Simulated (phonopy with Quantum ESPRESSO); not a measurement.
# Vibrational modes of C

A single layer of C with a hexagonal cell, flat. The arrows show how the atoms move in two of the vibrations at the zone centre; half a period later all arrows turn round. Modes computed with PBEsol+D3(BJ) in Quantum ESPRESSO and phonopy from the forces in 1 × 1 × 1 supercells with displaced atoms (15 × 15 × 1 k-points for the unit cell).

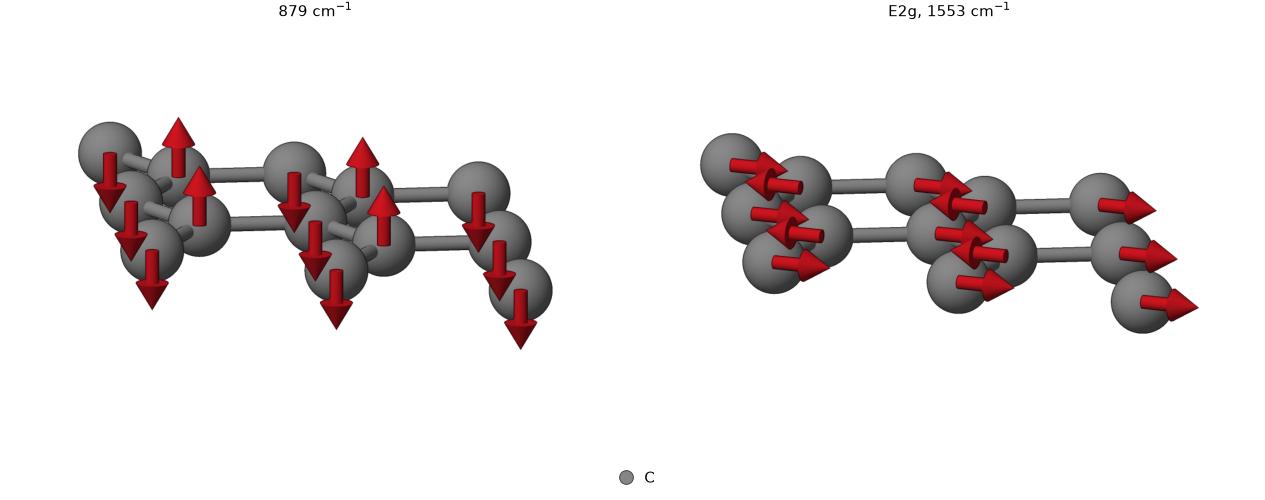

The mode at 879 cm⁻¹. The E2g mode at 1553 cm⁻¹ is twofold, so the motion can also point elsewhere.

Run time: 7.9 s on 4 threads of Arm Neoverse V2, shared host (Quantum ESPRESSO, forces on displaced supercells, PBEsol+D3(BJ), C, 2 atoms, k-mesh 15×15×1, supercell 1×1×1).

[This study's Quantum ESPRESSO runs used version 7.5.]
